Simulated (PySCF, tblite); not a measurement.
# C4H12BN: changes of charge, part 2 of 3

tblite 0.8.0 and PySCF 2.14.0. Atoms count from 0.

## (6) Single point (C4H12BN): wB97X-D3(BJ)/ma-def2-TZVP

Geometry: PBE0-D3(BJ)/def2-SVP.

What the job is given:

```
{"job": {"kind": "sp", "xc": "wB97X", "basis": "ma-def2-TZVP", "d3": "d3bj", "grid": 2}, "charge": 0, "multiplicity": 1}
C     -1.099269    -0.780264    -1.495236
B     -0.671418    -0.179281    -0.083668
C     -1.791998    -0.067538     1.030770
N      0.665769     0.220537     0.133746
C      1.176078     0.771726     1.365560
C      1.695695     0.120367    -0.872927
H     -2.165343    -1.050417    -1.520470
H     -0.925556    -0.064114    -2.316715
H     -0.526413    -1.689052    -1.747690
H     -1.517178     0.397947     1.987320
H     -2.655690     0.485136     0.622765
H     -2.174087    -1.080320     1.250382
H      1.597642     1.781392     1.206594
H      1.987029     0.143336     1.777731
H      0.387975     0.847607     2.121721
H      2.527367    -0.522841    -0.530797
H      1.300033    -0.301884    -1.802876
H      2.127073     1.112146    -1.102835
```

Standard output:

```text
coarse grid: 13936 points
cycle   1  E = -239.5180371003  dE =  6.284e-01  |g| = 3.271e-01  |ddm| = 2.716e+00
cycle   2  E = -239.5401354436  dE = -2.210e-02  |g| = 1.978e-01  |ddm| = 4.362e-01
cycle   3  E = -239.5488790151  dE = -8.744e-03  |g| = 4.204e-02  |ddm| = 1.607e-01
cycle   4  E = -239.5493116474  dE = -4.326e-04  |g| = 1.775e-02  |ddm| = 5.132e-02
cycle   5  E = -239.5493749629  dE = -6.332e-05  |g| = 3.108e-03  |ddm| = 1.231e-02
cycle   6  E = -239.5493781556  dE = -3.193e-06  |g| = 8.068e-04  |ddm| = 4.851e-03
final grid: 131496 points
cycle   7  E = -239.5281416675  dE = -6.320e-05  |g| = 3.164e-03  |ddm| = 7.419e-02
cycle   8  E = -239.5281433877  dE = -1.720e-06  |g| = 1.858e-03  |ddm| = 8.158e-03
cycle   9  E = -239.5281441621  dE = -7.744e-07  |g| = 2.736e-04  |ddm| = 1.696e-03
cycle  10  E = -239.5281441846  dE = -2.254e-08  |g| = 1.136e-04  |ddm| = 6.913e-04
cycle  11  E = -239.5281441877  dE = -3.020e-09  |g| = 3.568e-05  |ddm| = 1.122e-04
converged SCF energy = -239.5281441877
```

Wall time 41 s (1 thread of Arm Neoverse N1, shared host); peak memory 1.2 GiB.

## (7) Single point (C4H12BN+ (doublet)): wB97X-D3(BJ)/ma-def2-TZVP

Geometry: PBE0-D3(BJ)/def2-SVP, that of another charge or spin state.

Settings changed since step 6:

```diff
@@ -1,2 +1,2 @@
-{"job": {"kind": "sp", "xc": "wB97X", "basis": "ma-def2-TZVP", "d3": "d3bj", "grid": 2}, "charge": 0, "multiplicity": 1}
+{"job": {"kind": "sp", "xc": "wB97X", "basis": "ma-def2-TZVP", "d3": "d3bj", "grid": 2}, "charge": 1, "multiplicity": 2}
 C     -1.099269    -0.780264    -1.495236
```

Standard output:

```text
final grid: 131496 points
cycle   1  E = -239.1432682648  dE = -1.402e-02  |g| = 3.547e-01  |ddm| = 4.767e-01
cycle   2  E = -239.1456313492  dE = -2.363e-03  |g| = 3.489e-01  |ddm| = 3.622e-01
cycle   3  E = -239.1969306442  dE = -5.130e-02  |g| = 1.730e-02  |ddm| = 1.876e-01
cycle   4  E = -239.1973059760  dE = -3.753e-04  |g| = 1.000e-02  |ddm| = 2.164e-02
cycle   5  E = -239.1974540491  dE = -1.481e-04  |g| = 3.175e-03  |ddm| = 1.369e-02
cycle   6  E = -239.1974820089  dE = -2.796e-05  |g| = 8.546e-04  |ddm| = 7.550e-03
cycle   7  E = -239.1974830034  dE = -9.945e-07  |g| = 2.937e-04  |ddm| = 1.432e-03
cycle   8  E = -239.1974831264  dE = -1.229e-07  |g| = 9.447e-05  |ddm| = 5.297e-04
cycle   9  E = -239.1974831431  dE = -1.677e-08  |g| = 3.469e-05  |ddm| = 1.748e-04
cycle  10  E = -239.1974831464  dE = -3.263e-09  |g| = 1.809e-05  |ddm| = 7.494e-05
converged SCF energy = -239.1974831464
```

It took 78 s on 1 thread of Arm Neoverse N1, shared host; peak memory 1.5 GiB.

## (8) Geometry optimisation with GFN2-xTB

This step treats C₄H₁₂BN+ (doublet), labelled `CB(C)[N+](C)C` (the label fixes atoms and charge, not where charge and spin sit).

What the job is given:

```
{"job": {"kind": "relax", "xc": "GFN2-xTB", "basis": "xTB"}, "charge": 1, "multiplicity": 2}
C     -1.083000    -0.786400    -1.500500
B     -0.682100    -0.170600    -0.106700
C     -1.774500    -0.075200     1.034000
N      0.663300     0.235200     0.113100
C      1.172900     0.767900     1.376900
C      1.684700     0.118600    -0.881700
H     -2.164900    -1.044600    -1.531500
H     -0.914100    -0.055100    -2.311700
H     -0.517400    -1.695900    -1.748900
H     -1.526500     0.395300     1.992600
H     -2.662600     0.481200     0.615900
H     -2.182500    -1.087000     1.250300
H      1.586500     1.783700     1.223200
H      1.994400     0.141400     1.768900
H      0.380500     0.864500     2.122200
H      2.521000    -0.520900    -0.509800
H      1.301200    -0.295700    -1.799900
H      2.123600     1.100700    -1.106300
```

Standard output:

```text
step      E/eV     max force
  0    -500.09936    1.627
  1    -500.18301    0.484
  2    -500.19976    0.298
  3    -500.20829    0.243
  4    -500.21402    0.137
  5    -500.21638    0.105
  6    -500.21843    0.126
  7    -500.22017    0.116
  8    -500.22150    0.089
  9    -500.22244    0.074
 10    -500.22346    0.094
 11    -500.22517    0.138
 12    -500.22800    0.165
 13    -500.23111    0.202
 14    -500.23713    0.194
 15    -500.24087    0.150
 16    -500.24479    0.139
 17    -500.24824    0.132
 18    -500.25152    0.128
 19    -500.25428    0.116
 20    -500.25739    0.147
 21    -500.26179    0.203
 22    -500.26820    0.231
 23    -500.27713    0.228
 24    -500.28889    0.317
 25    -500.30473    0.367
 26    -500.32522    0.470
 27    -500.34882    0.503
 28    -500.37159    0.331
 29    -500.39044    0.315
 30    -500.40601    0.391
 31    -500.41881    0.439
 32    -500.42759    0.367
 33    -500.42991    0.266
 34    -500.43633    0.193
 35    -500.43908    0.160
 36    -500.44618    0.145
 37    -500.45195    0.161
 38    -500.45713    0.171
 39    -500.46072    0.161
 40    -500.46523    0.151
 41    -500.46926    0.135
 42    -500.47257    0.091
 43    -500.47425    0.071
 44    -500.47512    0.059
 45    -500.47595    0.073
 46    -500.47707    0.083
 47    -500.47823    0.090
 48    -500.47906    0.070
 49    -500.47954    0.044
 50    -500.47991    0.046
 51    -500.48034    0.046
 52    -500.48071    0.045
 53    -500.48095    0.042
 54    -500.48115    0.039
 55    -500.48139    0.039
 56    -500.48165    0.038
 57    -500.48185    0.034
 58    -500.48198    0.030
 59    -500.48210    0.030
 60    -500.48224    0.026
 61    -500.48237    0.021
 62    -500.48245    0.018
 63    -500.48250    0.016
 64    -500.48256    0.021
 65    -500.48262    0.020
 66    -500.48269    0.017
 67    -500.48273    0.016
 68    -500.48278    0.018
 69    -500.48284    0.018
 70    -500.48293    0.025
 71    -500.48305    0.030
 72    -500.48317    0.026
 73    -500.48327    0.025
 74    -500.48338    0.027
 75    -500.48347    0.023
 76    -500.48355    0.017
 77    -500.48360    0.018
 78    -500.48366    0.018
 79    -500.48373    0.016
 80    -500.48381    0.019
 81    -500.48388    0.017
 82    -500.48395    0.019
 83    -500.48404    0.022
 84    -500.48415    0.024
 85    -500.48426    0.025
 86    -500.48434    0.020
 87    -500.48440    0.019
 88    -500.48448    0.019
 89    -500.48459    0.020
 90    -500.48469    0.023
 91    -500.48476    0.014
 92    -500.48480    0.017
 93    -500.48484    0.013
 94    -500.48490    0.012
 95    -500.48495    0.016
 96    -500.48499    0.017
 97    -500.48502    0.015
 98    -500.48506    0.015
 99    -500.48511    0.016
100    -500.48515    0.013
101    -500.48517    0.012
102    -500.48519    0.010
```

Along the way: (not every step is listed)

```tsv
step	energy from step 0 (eV)	largest force (eV/Å)
0	0.0000	1.6275
1	-0.0837	0.4840
2	-0.1004	0.2979
3	-0.1089	0.2425
4	-0.1147	0.1372
5	-0.1170	0.1055
6	-0.1191	0.1262
7	-0.1208	0.1161
8	-0.1221	0.0887
16	-0.1454	0.1387
24	-0.1895	0.3172
32	-0.3282	0.3673
40	-0.3659	0.1511
48	-0.3797	0.0701
56	-0.3823	0.0380
64	-0.3832	0.0208
72	-0.3838	0.0257
80	-0.3845	0.0186
88	-0.3851	0.0187
96	-0.3856	0.0171
97	-0.3857	0.0153
98	-0.3857	0.0150
99	-0.3858	0.0156
100	-0.3858	0.0131
101	-0.3858	0.0118
102	-0.3858	0.0101
```

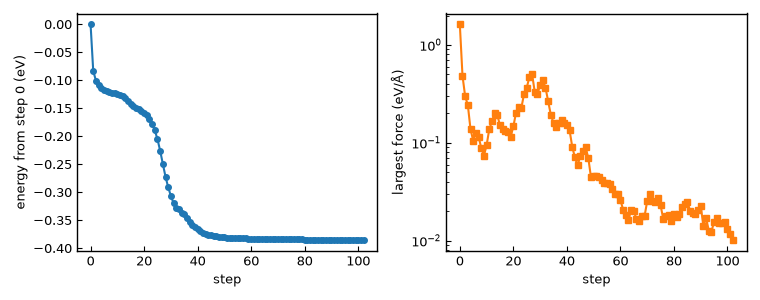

Energy and largest force along the relaxation.

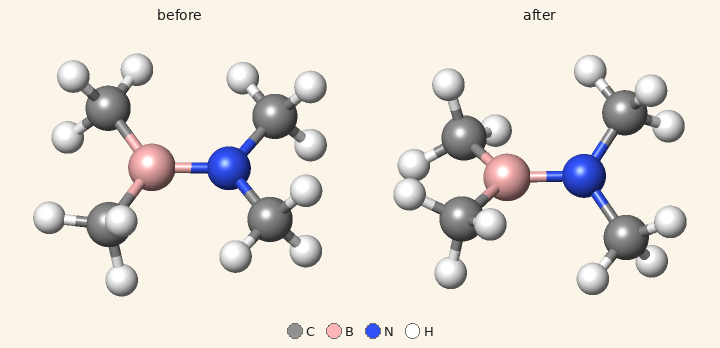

The geometry before (left) and after (right).

Close pairs (by a distance rule), those that changed most:

```tsv
bond	before (Å)	after (Å)	change (Å)
C2–H10	1.128	1.086	-0.042
N3–C4	1.463	1.426	-0.037
C0–H6	1.113	1.086	-0.027
C5–H15	1.117	1.094	-0.023
C2–H11	1.112	1.092	-0.020
C0–H8	1.099	1.086	-0.013
C0–H7	1.105	1.092	-0.013
C4–H12	1.107	1.095	-0.013
```

The end geometry stands in the next job.

## (9) Harmonic vibrations with GFN2-xTB

What the job is given:

```
{"job": {"kind": "ir", "xc": "GFN2-xTB", "basis": "xTB"}, "charge": 1, "multiplicity": 2}
C     -1.034832    -1.120650    -1.330387
B     -0.657871    -0.175747    -0.123103
C     -1.830708     0.353912     0.792109
N      0.689957     0.192069     0.131345
C      1.221868     0.290373     1.451097
C      1.609251     0.502164    -0.914225
H     -1.908922    -1.734025    -1.131546
H     -1.306338    -0.473112    -2.167148
H     -0.222437    -1.771775    -1.640189
H     -1.592209     1.279772     1.307481
H     -2.760155     0.493576     0.247802
H     -2.031889    -0.420448     1.535466
H      1.763613     1.232972     1.579586
H      1.951190    -0.509178     1.627659
H      0.437010     0.206986     2.198002
H      2.583272     0.042371    -0.723645
H      1.227031     0.183394    -1.880686
H      1.782362     1.584465    -0.959557
```

Standard output:

```text
mode    cm-1     km/mol
  1      34.6      1.14
  2      56.7      5.11
  3      89.6      0.12
  4     122.8      1.12
  5     159.7      1.57
  6     212.2      0.53
  7     220.1      1.63
  8     268.8      5.74
  9     405.3      0.01
 10     411.9      0.26
 11     446.5      9.01
 12     659.0      3.28
 13     753.5      4.23
 14     822.2    184.06
 15     855.7      6.75
 16     857.0      9.18
 17     994.5     12.81
 18    1014.8      2.39
 19    1021.8     14.16
 20    1026.1     23.26
 21    1068.7     28.78
 22    1088.4     31.67
 23    1204.2     17.94
 24    1252.4    201.48
 25    1309.5      3.23
 26    1354.2     72.98
 27    1373.5     57.48
 28    1389.3     53.72
 29    1390.3     48.44
 30    1394.6      1.71
 31    1404.5      8.05
 32    1417.6     21.51
 33    1419.8     30.00
 34    1447.6     42.59
 35    1455.8      9.27
 36    1464.7      3.65
 37    2921.6      3.83
 38    2925.4      3.91
 39    2961.8     10.71
 40    2972.5      9.09
 41    2974.0     12.82
 42    2976.5     12.56
 43    3051.5      6.04
 44    3053.1      4.59
 45    3059.0      2.45
 46    3060.7      3.16
 47    3063.3      1.37
 48    3065.0      2.20
ZPE 406.444  H(298)-E 434.475  G(298)-E 317.205 kJ/mol  S 393.33 J/(mol K)
```

Which atoms move in the most intense modes:

```tsv
cm⁻¹	km/mol	atoms
822	184.1	B1 27 %, H11 20 %, H7 19 %
1088	31.7	B1 30 %
1252	201.5	N3 30 %
1354	73.0	H6 16 %, H10 16 %, H11 12 %, H7 12 %
1374	57.5	H17 21 %, H13 21 %, H15 20 %, H12 20 %
1389	53.7	H7 33 %, H8 29 %
1390	48.4	H11 27 %, H9 24 %
1448	42.6	H14 15 %, H12 15 %, H15 15 %, H13 14 %
```

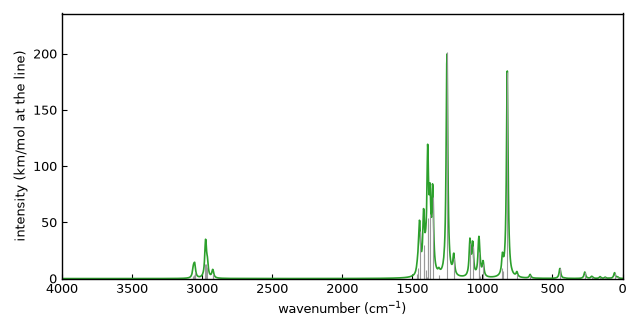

The infrared spectrum from these modes, unscaled. Lines are broadened to a width of 14 cm⁻¹ (Lorentzian).

## (10) Geometry optimisation at PBE0-D3(BJ)/def2-SVP

This step treats C₄H₁₂BN+ (doublet), labelled `CB(C)[N+](C)C` (the label fixes atoms and charge, not where charge and spin sit).

Settings changed since step 9:

```diff
@@ -1,2 +1,2 @@
-{"job": {"kind": "ir", "xc": "GFN2-xTB", "basis": "xTB"}, "charge": 1, "multiplicity": 2}
+{"job": {"xc": "PBE0", "basis": "def2-SVP", "d3": "d3bj", "grid": 1, "kind": "geom"}, "charge": 1, "multiplicity": 2}
 C     -1.034832    -1.120650    -1.330387
```

Standard output:

```text
step   0  E = -238.53032645  max force = 0.056461
step   1  E = -238.53741528  max force = 0.005504
step   2  E = -238.53805343  max force = 0.001341
step   3  E = -238.53816096  max force = 0.000662
step   4  E = -238.53827746  max force = 0.000806
step   5  E = -238.53828574  max force = 0.000276
optimisation converged
```

It took 2.3 min on 1 thread of Arm Neoverse N1, shared host; peak memory 0.66 GiB.

Relaxation path:

```tsv
step	energy from step 0 (eV)	largest force component (eV/Å)
0	0.0000	2.9033
1	-0.1929	0.2830
2	-0.2103	0.0690
3	-0.2132	0.0340
4	-0.2164	0.0414
5	-0.2166	0.0142
```

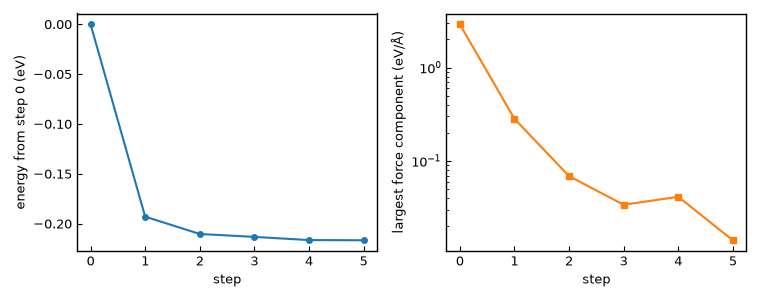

Energy and largest force along the relaxation.

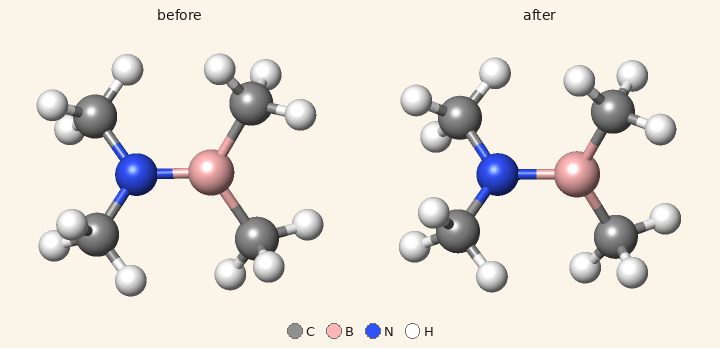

The geometry before (left) and after (right).

Distances of close pairs at the start and the end, largest changes first:

```tsv
bond	before (Å)	after (Å)	change (Å)
B1–N3	1.420	1.505	+0.085
B1–C2	1.579	1.555	-0.024
C0–B1	1.579	1.555	-0.024
C2–H11	1.092	1.109	+0.017
C0–H7	1.092	1.109	+0.017
C2–H10	1.086	1.101	+0.015
C0–H6	1.086	1.101	+0.015
C2–H9	1.086	1.098	+0.012
```

The next job starts from the end point, and lists it.

```tsv
at the end point	value
rotational constants (GHz, main isotopes)	4.117, 2.645, 2.042
⟨S²⟩	0.756
```

(Part 2 of 3 ends here.)
